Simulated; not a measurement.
# TlSnH2: from a guess to a relaxed structure, part 2 of 3

The task: take a trial cell of TlSnH2 to zero force and stress.

DFT PBE, scalar-relativistic, plane waves, PAW.

## 4. Relaxation on the finer mesh

The end of the coarse run is made exact in the group found at a tolerance of 0.06 Å and reduced to its primitive cell.

File input.yaml:

```yaml
crystal:
  lattice:
    - [3.6411710755, 0.0, 0.0]
    - [-1.8205855378, 3.1533466509, 0.0]
    - [0.0, 0.0, 6.1311477555]
  atoms:
    - { symbol: Tl, position: [0.3333333333, 0.6666666667, 0.33692947] }
    - { symbol: Sn, position: [0.6666666667, 0.3333333333, 0.8438428952] }
    - { symbol: H, position: [0.0, 0.0, 0.9624446101] }
    - { symbol: H, position: [0.3333333333, 0.6666666667, 0.7257526747] }
basis:
  ecutwfc: 420
kpoints:
  mp_grid: { grid: [12, 12, 8] }
hamiltonian:
  xc: pbe
scf:
  occupations: { method: gaussian, width: 0.1 }
output:
  forces: true
  stress: true
  eigenvalues: true
  write_density: true
  write_potential: true
  elf: true
  volumetric_format: npy
relax:
  adjacent_minimum: "off"
  f_tol: 0.01
  max_steps: 80
  cell: { stress_tol: 0.05 }
```

Run with:

```bash
$ dft run input.yaml --threads 1 --pin off --max-ram 2560MiB --backend cpu --events-out ev --progress --plain --runs-dir out
```

Output:

```text
Warning: RAYON_NUM_THREADS=1 ignored (pool sized by the plan → 1); use --threads N
Engine: dft, x86_64-unknown-linux-gnu
Pseudopotentials: kind: paw
Pseudopotential: Tl, paw, valence charge 13, recommended cutoff 420 eV (normal), Tl.paw
Pseudopotential: Sn, paw, valence charge 14, recommended cutoff 420 eV (normal), Sn.paw
Pseudopotential: H, paw, valence charge 1, recommended cutoff 420 eV (normal), H.paw
Functional definition: PBE
  parameter kappa = 0.804
  parameter beta = 0.06672455060314922
  exchange = pbe_x(kappa = kappa, mu = beta*pi^2/3)
  correlation = pbe_c(beta = beta)
Crystal: 4 atoms, lattice volume = 70.397 Å³
Basis set: ecut = 420 eV, 1353 PW (Γ), exchange–correlation on 50×50×90 points (8 copies of the dense FFT grid, shifted against one another)
Bands: 19, of which v1, the nominal top of the filled ones, is band 15 counted from 1 (14 counted from 0)
Symmetry: 6 space group operations
Space group: P3m1 (ITA 156), of the structure as read, at distance tolerance 4.1e-5 Å
k-points: 131 of 1152 (time reversal used)
Non-local potential: Tl, projectors of the file, l = 0: 2, l = 1: 2, l = 2: 2, l = 3: 1
Non-local potential: Sn, projectors of the file, l = 0: 2, l = 1: 2, l = 2: 2, l = 3: 2
Non-local potential: H, projectors of the file, l = 0: 2, l = 1: 1
PAW form: soft (Blöchl's): semilocal exchange-correlation on the pseudo side does not see the compensation charge
PAW one-centre angular grid: Tl, 590 points (default); XC on 64 Gauss nodes
PAW one-centre angular grid: Sn, 590 points (default); XC on 64 Gauss nodes
PAW one-centre angular grid: H, 110 points (default); XC on 64 Gauss nodes
Initial density: superposition of atomic densities (neutral atoms: chi_scale 0, normalization atom), corrected by the library's trained network
Initial wavefunctions: pseudopotential atomic-orbital guess
Functional: x = pbe(κ = 0.804, μ = 0.2195149727645171), c = pbe(β = 0.06672455060314922)
SCF iter   1: F=—  HF=-17498.565888 eV  |F-HF|=—  |Δ(HF+E_count)|=         —  Δρ=2.12e-3  dr2=5.42e-3  ethr=1.77e-3  ⟨swp⟩=6.1  Hψ=12732  notcnv=0
preconditioner: auto → Kerker (q_TF=auto, 2.353 Å⁻¹)  [metal: Δε(μ)=0.044 eV  Ē_g=16.006 eV  σ=0.100 eV  W_gap=0.24  n_scr=22 (ndim 8)  ℏωp=23.8 eV  f_vac=0.000  D(μ)=0.60/eV (n_scr^D=2)]
SCF iter   2: F=—  HF=-17498.563611 eV  |F-HF|=—  |Δ(HF+E_count)|=   2.28e-3  Δρ=1.14e-3  dr2=2.14e-3  ethr=1.87e-5  ⟨swp⟩=2.2  Hψ=4978  notcnv=0
SCF iter   3: F=—  HF=-17498.563326 eV  |F-HF|=—  |Δ(HF+E_count)|=   2.85e-4  Δρ=4.30e-4  dr2=3.08e-4  ethr=7.38e-6  ⟨swp⟩=2.0  Hψ=2733  notcnv=0
SCF iter   4: F=—  HF=-17498.563268 eV  |F-HF|=—  |Δ(HF+E_count)|=   5.78e-5  Δρ=1.76e-4  dr2=5.20e-5  ethr=1.06e-6  ⟨swp⟩=2.7  Hψ=4247  notcnv=0
SCF iter   5: F=—  HF=-17498.563268 eV  |F-HF|=—  |Δ(HF+E_count)|=   1.55e-7  Δρ=6.16e-5  dr2=4.22e-6  ethr=1.79e-7  ⟨swp⟩=3.0  Hψ=4328  notcnv=0
SCF iter   6: F=—  HF=-17498.563268 eV  |F-HF|=—  |Δ(HF+E_count)|=   3.62e-7  Δρ=1.83e-5  dr2=4.12e-7  ethr=1.45e-8  ⟨swp⟩=3.0  Hψ=4331  notcnv=0
SCF iter   7: F=-17498.563268 eV  HF=-17498.563268 eV  |F-HF|=6.21e-9  |Δ(HF+E_count)|=   1.09e-8  Δρ=6.12e-6  dr2=2.81e-8  ethr=3.45e-10  ⟨swp⟩=11.1  Hψ=18681  notcnv=0
SCF 1 converged in 7 iterations: F = -17498.563268 eV  dr2 = 2.81e-8
relax step   1: F+E_penalty+E_count = -17498.56326782 eV  Δ(F+E_penalty+E_count) = +0.000e0 eV  max|allowed force component| = 6.929e-2 eV/Å  Δτ_max = 0.0000 Å  P = +0.849 GPa  Ω = 70.397 Å³  (7 SCF iters, dr2 threshold 1.00e-7 eV, accepted)
Crystal: 4 atoms, lattice volume = 74.680 Å³
Basis set: ecut = 420 eV, 1473 PW (Γ), exchange–correlation on 50×50×90 points (8 copies of the dense FFT grid, shifted against one another)
Initial density: handed on by an earlier stage of this run
Initial wavefunctions: those handed on with the density
iter 1 solved again at ethr=5.92e-5 eV; its pass at ethr=3.10e-3 eV (dr2=1.72e-2 eV) is discarded
SCF iter   1: F=—  HF=-17498.566027 eV  |F-HF|=—  |Δ(HF+E_count)|=         —  Δρ=3.43e-3  dr2=1.76e-2  ethr=5.92e-5  ⟨swp⟩=2.0  Hψ=16129  notcnv=0
preconditioner: auto → Kerker (q_TF=auto, 2.330 Å⁻¹)  [metal: Δε(μ)=0.031 eV  Ē_g=15.892 eV  σ=0.100 eV  W_gap=0.17  n_scr=22 (ndim 8)  ℏωp=23.1 eV  f_vac=0.000  D(μ)=0.84/eV (n_scr^D=2)]
SCF iter   2: F=—  HF=-17498.563539 eV  |F-HF|=—  |Δ(HF+E_count)|=   2.49e-3  Δρ=2.05e-3  dr2=8.33e-3  ethr=5.92e-5  ⟨swp⟩=1.0  Hψ=2489  notcnv=0
SCF iter   3: F=—  HF=-17498.561635 eV  |F-HF|=—  |Δ(HF+E_count)|=   1.90e-3  Δρ=5.09e-4  dr2=6.90e-4  ethr=2.87e-5  ⟨swp⟩=2.1  Hψ=2831  notcnv=0
SCF iter   4: F=—  HF=-17498.561579 eV  |F-HF|=—  |Δ(HF+E_count)|=   5.61e-5  Δρ=1.83e-4  dr2=6.33e-5  ethr=2.38e-6  ⟨swp⟩=2.1  Hψ=2856  notcnv=0
SCF iter   5: F=—  HF=-17498.561586 eV  |F-HF|=—  |Δ(HF+E_count)|=   6.63e-6  Δρ=6.43e-5  dr2=4.44e-6  ethr=2.18e-7  ⟨swp⟩=3.0  Hψ=4368  notcnv=0
SCF iter   6: F=-17498.561588 eV  HF=-17498.561588 eV  |F-HF|=9.41e-8  |Δ(HF+E_count)|=   1.80e-6  Δρ=1.77e-5  dr2=3.64e-7  ethr=1.38e-9  ⟨swp⟩=7.9  Hψ=18434  notcnv=0
SCF 2 converged in 6 iterations: F = -17498.561588 eV  dr2 = 3.64e-7
relax step   2: F+E_penalty+E_count = -17498.56158790 eV  Δ(F+E_penalty+E_count) = +1.680e-3 eV  max|allowed force component| = 8.271e-2 eV/Å  Δτ_max = 0.1023 Å  P = -0.665 GPa  Ω = 74.680 Å³  energy of the carried Pulay correction = -2.270e-3 eV  (6 SCF iters, dr2 threshold 4.00e-7 eV, accepted)
Crystal: 4 atoms, lattice volume = 73.181 Å³
Basis set: ecut = 420 eV, 1401 PW (Γ), exchange–correlation on 50×50×90 points (8 copies of the dense FFT grid, shifted against one another)
iter 1 solved again at ethr=1.81e-5 eV; its pass at ethr=3.10e-3 eV (dr2=5.25e-3 eV) is discarded
SCF iter   1: F=—  HF=-17498.571091 eV  |F-HF|=—  |Δ(HF+E_count)|=         —  Δρ=2.17e-3  dr2=5.25e-3  ethr=1.81e-5  ⟨swp⟩=1.6  Hψ=15772  notcnv=0
preconditioner: auto → Kerker (q_TF=auto, 2.338 Å⁻¹)  [metal: Δε(μ)=0.063 eV  Ē_g=15.892 eV  σ=0.100 eV  W_gap=0.34  n_scr=22 (ndim 8)  ℏωp=23.4 eV  f_vac=0.000  D(μ)=0.52/eV (n_scr^D=2)]
SCF iter   2: F=—  HF=-17498.570410 eV  |F-HF|=—  |Δ(HF+E_count)|=   6.80e-4  Δρ=1.32e-3  dr2=2.53e-3  ethr=1.81e-5  ⟨swp⟩=1.0  Hψ=2489  notcnv=0
SCF iter   3: F=—  HF=-17498.569808 eV  |F-HF|=—  |Δ(HF+E_count)|=   6.02e-4  Δρ=2.52e-4  dr2=1.26e-4  ethr=8.74e-6  ⟨swp⟩=2.0  Hψ=2904  notcnv=0
SCF iter   4: F=—  HF=-17498.569801 eV  |F-HF|=—  |Δ(HF+E_count)|=   7.44e-6  Δρ=9.12e-5  dr2=1.64e-5  ethr=4.33e-7  ⟨swp⟩=2.1  Hψ=2881  notcnv=0
SCF iter   5: F=—  HF=-17498.569801 eV  |F-HF|=—  |Δ(HF+E_count)|=   2.63e-7  Δρ=3.12e-5  dr2=1.58e-6  ethr=5.66e-8  ⟨swp⟩=3.0  Hψ=4376  notcnv=0
SCF iter   6: F=-17498.569801 eV  HF=-17498.569801 eV  |F-HF|=6.76e-8  |Δ(HF+E_count)|=   1.61e-7  Δρ=9.57e-6  dr2=1.88e-7  ethr=1.38e-9  ⟨swp⟩=10.8  Hψ=18871  notcnv=0
SCF 3 converged in 6 iterations: F = -17498.569801 eV  dr2 = 1.88e-7
  Residual-converged pass: ⟨swp⟩=1.0  Hψ=3013  notcnv=0  max |occ|·‖R‖ = 7.1e-9 eV (tolerance 1.0e-8 eV)  dr2=1.88e-7  dr2_onsite=8.46e-9  max |Δocc| = 1.0e-10
relax step   3: F+E_penalty+E_count = -17498.56980094 eV  Δ(F+E_penalty+E_count) = -8.213e-3 eV  max|allowed force component| = 2.476e-2 eV/Å  Δτ_max = 0.0504 Å  P = -0.294 GPa  Ω = 73.181 Å³  energy of the carried Pulay correction = -1.490e-3 eV  (6 SCF iters, dr2 threshold 4.00e-7 eV, accepted)
Crystal: 4 atoms, lattice volume = 72.594 Å³
Basis set: ecut = 420 eV, 1377 PW (Γ), exchange–correlation on 50×50×90 points (8 copies of the dense FFT grid, shifted against one another)
iter 1 solved again at ethr=3.68e-7 eV; its pass at ethr=3.10e-3 eV (dr2=1.07e-4 eV) is discarded
SCF iter   1: F=—  HF=-17498.570854 eV  |F-HF|=—  |Δ(HF+E_count)|=         —  Δρ=4.07e-4  dr2=1.20e-4  ethr=3.68e-7  ⟨swp⟩=3.0  Hψ=15308  notcnv=0
preconditioner: auto → Kerker (q_TF=auto, 2.341 Å⁻¹)  [metal: Δε(μ)=0.046 eV  Ē_g=15.927 eV  σ=0.100 eV  W_gap=0.25  n_scr=22 (ndim 8)  ℏωp=23.5 eV  f_vac=0.000  D(μ)=0.54/eV (n_scr^D=2)]
SCF iter   2: F=—  HF=-17498.570831 eV  |F-HF|=—  |Δ(HF+E_count)|=   2.30e-5  Δρ=2.22e-4  dr2=3.85e-5  ethr=3.68e-7  ⟨swp⟩=1.0  Hψ=2491  notcnv=0
SCF iter   3: F=—  HF=-17498.570823 eV  |F-HF|=—  |Δ(HF+E_count)|=   7.85e-6  Δρ=3.94e-5  dr2=1.55e-6  ethr=1.33e-7  ⟨swp⟩=2.0  Hψ=2991  notcnv=0
SCF iter   4: F=-17498.570823 eV  HF=-17498.570823 eV  |F-HF|=3.48e-8  |Δ(HF+E_count)|=   2.69e-7  Δρ=1.38e-5  dr2=2.38e-7  ethr=1.03e-9  ⟨swp⟩=11.0  Hψ=19401  notcnv=0
SCF 4 converged in 4 iterations: F = -17498.570823 eV  dr2 = 2.38e-7
relax step   4: F+E_penalty+E_count = -17498.57082350 eV  Δ(F+E_penalty+E_count) = -1.023e-3 eV  max|allowed force component| = 9.030e-3 eV/Å  Δτ_max = 0.0065 Å  P = +0.004 GPa  Ω = 72.594 Å³  energy of the carried Pulay correction = -1.181e-3 eV  (4 SCF iters, dr2 threshold 3.00e-7 eV, accepted)
Crystal: 4 atoms, lattice volume = 72.575 Å³
Basis set: ecut = 420 eV, 1389 PW (Γ), exchange–correlation on 50×50×90 points (8 copies of the dense FFT grid, shifted against one another)
iter 1 solved again at ethr=3.91e-8 eV; its pass at ethr=3.10e-3 eV (dr2=1.13e-5 eV) is discarded
SCF iter   1: F=—  HF=-17498.570905 eV  |F-HF|=—  |Δ(HF+E_count)|=         —  Δρ=9.67e-5  dr2=9.76e-6  ethr=3.91e-8  ⟨swp⟩=3.2  Hψ=15652  notcnv=0
preconditioner: auto → Kerker (q_TF=auto, 2.341 Å⁻¹)  [metal: Δε(μ)=0.046 eV  Ē_g=15.931 eV  σ=0.100 eV  W_gap=0.25  n_scr=22 (ndim 8)  ℏωp=23.5 eV  f_vac=0.000  D(μ)=0.55/eV (n_scr^D=2)]
SCF iter   2: F=—  HF=-17498.570904 eV  |F-HF|=—  |Δ(HF+E_count)|=   1.31e-6  Δρ=5.98e-5  dr2=4.16e-6  ethr=3.37e-8  ⟨swp⟩=1.0  Hψ=2489  notcnv=0
SCF iter   3: F=—  HF=-17498.570903 eV  |F-HF|=—  |Δ(HF+E_count)|=   6.05e-7  Δρ=9.82e-6  dr2=1.71e-7  ethr=1.43e-8  ⟨swp⟩=2.1  Hψ=2846  notcnv=0
SCF iter   4: F=—  HF=-17498.570903 eV  |F-HF|=—  |Δ(HF+E_count)|=   3.14e-9  Δρ=4.52e-6  dr2=2.27e-8  ethr=5.89e-10  ⟨swp⟩=2.7  Hψ=4081  notcnv=0
SCF iter   5: F=-17498.570903 eV  HF=-17498.570903 eV  |F-HF|=8.37e-11  |Δ(HF+E_count)|=   5.12e-9  Δρ=1.14e-6  dr2=1.77e-9  ethr=5.44e-11  ⟨swp⟩=7.9  Hψ=13463  notcnv=0
SCF 5 converged in 5 iterations: F = -17498.570903 eV  dr2 = 1.77e-9
relax step   5: F+E_penalty+E_count = -17498.57090325 eV  Δ(F+E_penalty+E_count) = -7.975e-5 eV  max|allowed force component| = 6.978e-3 eV/Å  Δτ_max = 0.0027 Å  P = +0.004 GPa  Ω = 72.575 Å³  energy of the carried Pulay correction = -1.171e-3 eV  (5 SCF iters, dr2 threshold 1.58e-8 eV, accepted)
Initial wavefunctions: pseudopotential atomic-orbital guess (no wavefunctions were taken with the density)
iter 1 solved again at ethr=1.52e-7 eV; its pass at ethr=3.10e-3 eV (dr2=4.40e-5 eV) is discarded
SCF iter   1: F=—  HF=-17498.572007 eV  |F-HF|=—  |Δ(HF+E_count)|=         —  Δρ=1.22e-4  dr2=6.74e-7  ethr=1.52e-7  ⟨swp⟩=3.1  Hψ=19835  notcnv=0
preconditioner: auto → Kerker (q_TF=auto, 2.341 Å⁻¹)  [metal: Δε(μ)=0.047 eV  Ē_g=15.931 eV  σ=0.100 eV  W_gap=0.26  n_scr=22 (ndim 8)  ℏωp=23.5 eV  f_vac=0.000  D(μ)=0.55/eV (n_scr^D=2)]
SCF iter   2: F=—  HF=-17498.572076 eV  |F-HF|=—  |Δ(HF+E_count)|=   6.98e-5  Δρ=6.21e-5  dr2=1.63e-7  ethr=2.32e-9  ⟨swp⟩=2.5  Hψ=4305  notcnv=0
SCF iter   3: F=—  HF=-17498.572101 eV  |F-HF|=—  |Δ(HF+E_count)|=   2.47e-5  Δρ=6.54e-6  dr2=3.51e-9  ethr=5.61e-10  ⟨swp⟩=2.0  Hψ=3638  notcnv=0
SCF iter   4: F=—  HF=-17498.572101 eV  |F-HF|=—  |Δ(HF+E_count)|=   2.04e-7  Δρ=6.40e-7  dr2=3.34e-10  ethr=1.21e-11  ⟨swp⟩=2.9  Hψ=4363  notcnv=0
SCF iter   5: F=—  HF=-17498.572101 eV  |F-HF|=—  |Δ(HF+E_count)|=  9.79e-10  Δρ=2.08e-7  dr2=5.93e-11  ethr=1.00e-12  ⟨swp⟩=6.3  Hψ=11931  notcnv=0
SCF iter   6: F=-17498.572101 eV  HF=-17498.572101 eV  |F-HF|=3.64e-12  |Δ(HF+E_count)|=  1.42e-10  Δρ=5.88e-8  dr2=5.61e-12  ethr=1.00e-12  ⟨swp⟩=5.9  Hψ=10343  notcnv=0
SCF 6 converged in 6 iterations: F = -17498.572101 eV  dr2 = 5.61e-12
relax step   6: F+E_penalty+E_count = -17498.57210131 eV  Δ(F+E_penalty+E_count) = -1.198e-3 eV  max|allowed force component| = 6.697e-3 eV/Å  Δτ_max = 0.0000 Å  P = +0.007 GPa  Ω = 72.575 Å³  stress off target by 2.44e-2 GPa  SCF on the basis re-selected at this cell (its energy is not comparable with the rows above)  (6 SCF iters)
basis re-selected at this cell: Δ(F+E_penalty+E_count) = -1.198e-3 eV, ΔP = +0.003 GPa vs the last step (what re-selecting the basis moved, of the pressure what is left beyond the Pulay correction that the steps carried, after the strain that the cell walked since its last selection, with what the two solves' SCF thresholds leave and, on support functions, any second-order correction that the steps lacked; it is no measure of the basis error at this ecutwfc). This SCF's stress stands 2.44e-2 GPa from its target on what of the cell is left free (relax.cell.stress_tol is 5.00e-2 GPa) and its largest allowed force component is 6.70e-3 eV/Å (relax.f_tol is 1.00e-2 eV/Å): within both
SCF converged after 6 iterations
Free energy (F): -17498.572101 eV
Harris-Foulkes:  -17498.572101 eV  (|F-HF|=3.64e-12)
Internal energy: -17498.569363 eV  (E = F + TS)
E sigma→0 (E₀):  -17498.570732 eV
Entropy (-TS):   -0.002739 eV (-0.685 meV/atom)
Fermi energy:    7.996879 eV
--- Per-component energies (eV) ---
  E_band       = -141.469716
  E_kinetic    = 543.528620
  E_local      = -1997.956010  (includes V_loc(G=0)·N_el)
  E_nonlocal   = 287.216881
  E_hartree    = 955.406530
  E_xc         = -630.734983
  E_vxc        = -260.377373  (∫ρ·V_xc dr)
  E_paw        = -14298.645382  (= ΣΔE_a)
  E_vpaw       = -624.692838  (= ΣTr[D̂ρ^β])
  E_aug_tail   = -0.002059  (compensation charges beyond the density's cutoff)
  E_ewald      = -2357.382959
  E_smearing   = -0.002739  (= −TS)
  E_closure    = -0.000000  (closes the sum)
  Σ components = -17498.572101   (vs F -17498.572101, Δ=0.00e0)
--- Forces (eV/Å), atoms counted from 1 ---
  atom   1  Tl     0.00000000     0.00000000     0.00435638
  atom   2  Sn     0.00000000     0.00000000     0.00449663
  atom   3  H      0.00000000    -0.00000000    -0.00215606
  atom   4  H     -0.00000000     0.00000000    -0.00669703
  max |Σ_I F_I| component: 8.70e-8 eV/Å
--- Stress (GPa, compression-positive) ---
        0.023393      -0.000000       0.000000
       -0.000000       0.023393      -0.000000
        0.000000      -0.000000      -0.024377
  P = ⅓ Tr σ = 0.0075 GPa (0.075 kbar)
--- Band table (eV; the first three rows and the last of 131) ---
  k-point 0: bands = ["-13.6729", "-13.6729", "-13.6600", "-13.6120", "-13.6120", "-3.7002", "-3.4984", "-3.4984", "-3.3386", "-3.3386", "-2.7089", "1.1454", "2.9922", "9.9490", "11.3036", "12.3430", "12.3430", "14.1961", "15.2128"]
  k-point 1: bands = ["-13.6729", "-13.6729", "-13.6600", "-13.6120", "-13.6120", "-3.6888", "-3.4984", "-3.4984", "-3.3387", "-3.3387", "-2.6870", "0.8358", "3.4109", "9.8837", "11.3079", "12.3550", "12.3550", "13.4794", "15.2392"]
  k-point 2: bands = ["-13.6729", "-13.6729", "-13.6599", "-13.6120", "-13.6120", "-3.6616", "-3.4983", "-3.4983", "-3.3389", "-3.3389", "-2.6266", "0.3107", "4.2462", "9.6517", "11.3120", "12.3844", "12.3844", "12.3910", "15.3145"]
  k-point 130: bands = ["-13.6494", "-13.6489", "-13.6346", "-13.6342", "-13.6075", "-3.4757", "-3.4673", "-3.4141", "-3.3887", "-3.3845", "2.1054", "2.1589", "2.8623", "3.7350", "6.8389", "7.7697", "11.8131", "12.0015", "12.4913"]
--- Relaxed structure (5 steps of the walk, 5 accepted, 1 SCFs on fresh bases) ---
  F+E_penalty+E_count = -17498.57210131 eV   max|allowed force component| = 6.697e-3 eV/Å   (the final SCF, on the basis selected at the relaxed cell)
  cell:  # Å, volume = 72.5749 Å³
    - [3.656551827451033, 2.898935357958999e-11, 3.0931548812429182e-18]
    - [-1.8282759137506222, 3.1666667728125133, -2.832407391311976e-29]
    - [5.20837643006921e-18, 3.0070575339413278e-18, 6.267760035783845]
  atoms:
    - { symbol: Tl, position: [0.33333333333333326, 0.6666666666666667, 0.3471202240134778] }
    - { symbol: Sn, position: [0.6666666666666665, 0.3333333333333334, 0.8423401747662319] }
    - { symbol: H, position: [-9.277838606076686e-17, 1.721733442021645e-17, 0.9588339946604038] }
    - { symbol: H, position: [0.33333333333333326, 0.6666666666666667, 0.720675256559888] }
```

Run time: 1.7 min. Hardware: 1 thread of Intel Xeon at 2.70GHz, shared host; peak memory 0.53 GiB.

Relaxation path:

```csv
step,energy from step 1 (eV/cell),largest force component (eV/Å),pressure (GPa),volume (Å³)
1,0.0000,0.0693,0.85,70.40
2,0.0017,0.0827,-0.67,74.68
3,-0.0065,0.0248,-0.29,73.18
4,-0.0076,0.0090,0.00,72.59
5,-0.0076,0.0070,0.00,72.57
6,-0.0088,0.0067,0.01,72.57
```

Step 1 is the start. Step 6 repeats the geometry before it on a plane-wave basis chosen anew for that cell, so its energy need not be comparable with the rows above. The walk judges its steps with a correction for the finite basis (Pulay term) that this column leaves out, so accepted steps can climb here and lower ones be refused.

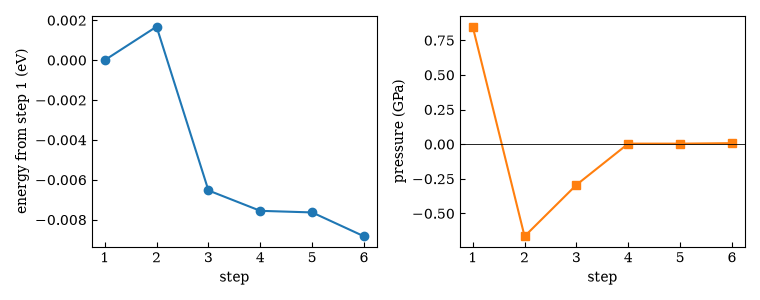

Energy and pressure along the relaxation.

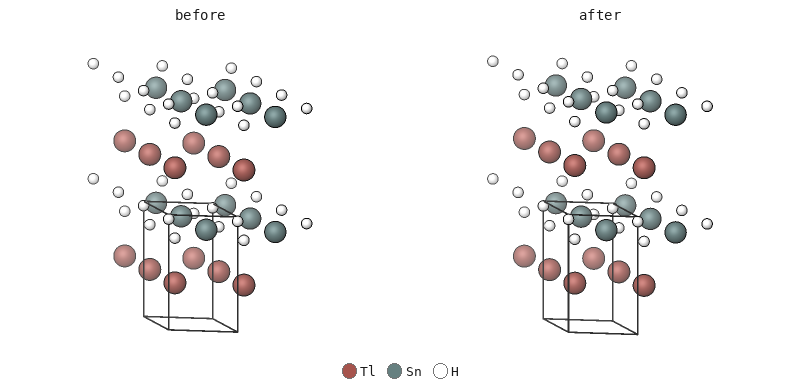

Before and after, at one scale.

|  | before | after | change |
| --- | --- | --- | --- |
| a (Å) | 3.641 | 3.657 | +0.4 % |
| b (Å) | 3.641 | 3.657 | +0.4 % |
| c (Å) | 6.131 | 6.268 | +2.2 % |
| volume (Å³/atom) | 17.60 | 18.14 | +3.1 % |
| shortest distance (Å) | 2.223 | 2.234 | +0.5 % |
| space group (0.01 Å) | P3m1 | P3m1 | same |

The run keeps the 6 symmetry operations of the start, so it could not have lowered the symmetry.

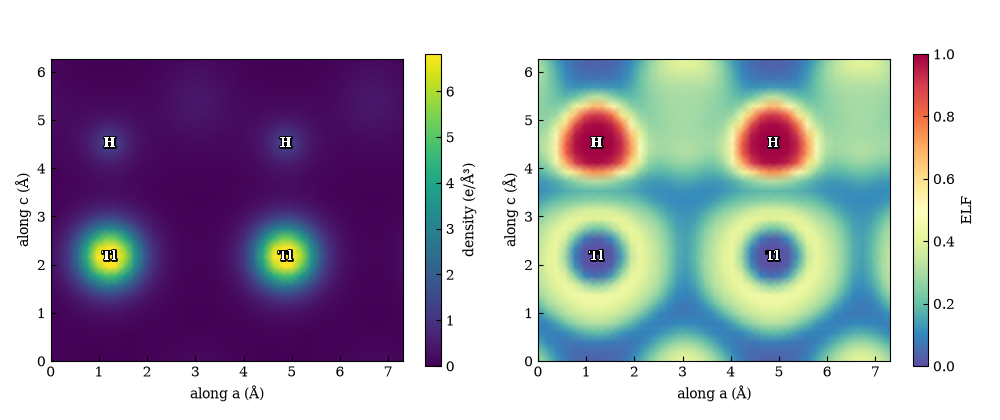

Density (left) and ELF (right) in a lattice plane of the grid's cell (edges 3.66 and 6.27 Å, at 0.667 of the third edge), which holds Tl and H. Only atoms in the plane are labelled; the density scale stops at 6.81 e/Å³. Both are smooth fields of the valence electrons: close to the nuclei they are not physical.

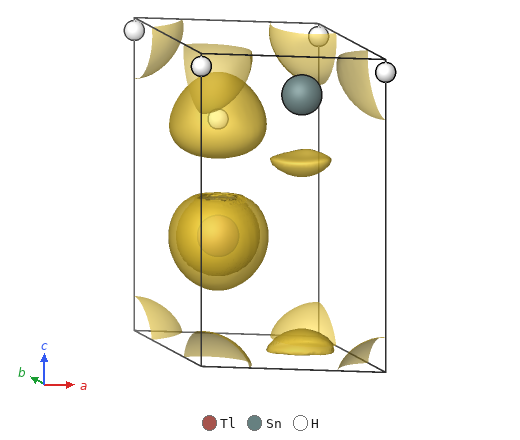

Surface of ELF = 0.41, drawn in one cell.

Outside the cores ELF peaks at 1.00 at H; 0.47 beside Sn, off the lines to its neighbours, 1.4 Å from Sn.

(Continued in part 3 of 3.)
